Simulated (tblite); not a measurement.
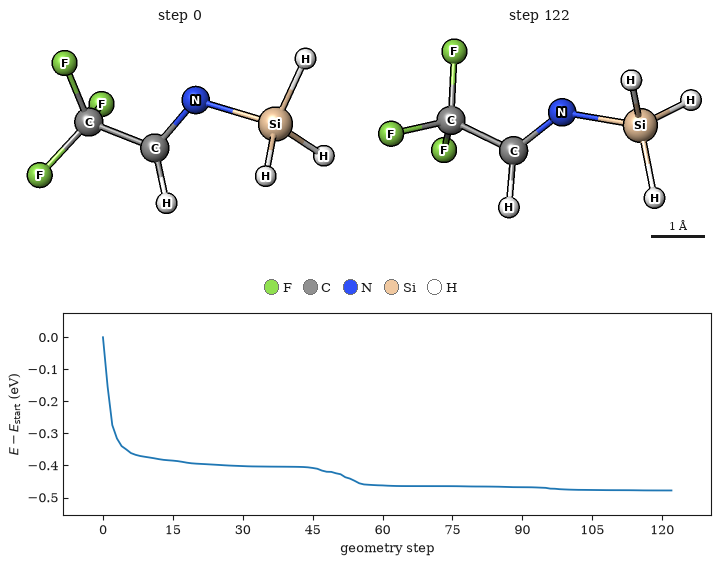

First and last geometry of a relaxation of C2H4F3NSi, with the history of the run. Style: ball-and-stick. Shown at a tilt.

Level of theory: GFN2-xTB geometry optimisation, gas phase in tblite. 

### Read the history and describe the run.

It converged. The atom that moves furthest after the best rigid fit is an H atom (1.07 Å). By element the largest moves are H 1.07 Å, F 1.05 Å, N 0.27 Å, Si 0.11 Å, C 0.08 Å. Some distances before and after: C–F 1.387 → 1.330 Å, N–Si 1.775 → 1.731 Å, C–N 1.280 → 1.239 Å, H–Si 1.483 → 1.457 Å. Bond angles that change, for instance: C–N–Si 119.4° → 134.9°, C–C–H 121.7° → 112.1°, N–Si–H 110.8° → 101.5°. Among other motions, groups turn about N–Si by about 50°, C–C by about 35°. Over 122 geometry steps the energy falls by 0.478 eV.

```tsv
step	E − E(0), eV
0	0.0000
1	-0.1543
2	-0.2740
3	-0.3158
4	-0.3396
5	-0.3500
6	-0.3613
7	-0.3668
8	-0.3706
9	-0.3730
10	-0.3752
16	-0.3864
22	-0.3959
28	-0.4008
34	-0.4033
39	-0.4040
45	-0.4078
51	-0.4274
57	-0.4603
63	-0.4641
69	-0.4645
75	-0.4647
81	-0.4657
87	-0.4672
93	-0.4686
98	-0.4741
104	-0.4764
110	-0.4771
116	-0.4778
122	-0.4780
```

Run time: a run of the GFN2-xTB geometry optimisation behind this (11 atoms in its input) took 0.49 s of wall time on one thread of Arm Neoverse V2, with a peak memory of 0.18 GiB. The host was shared with other jobs, which can slow a run.
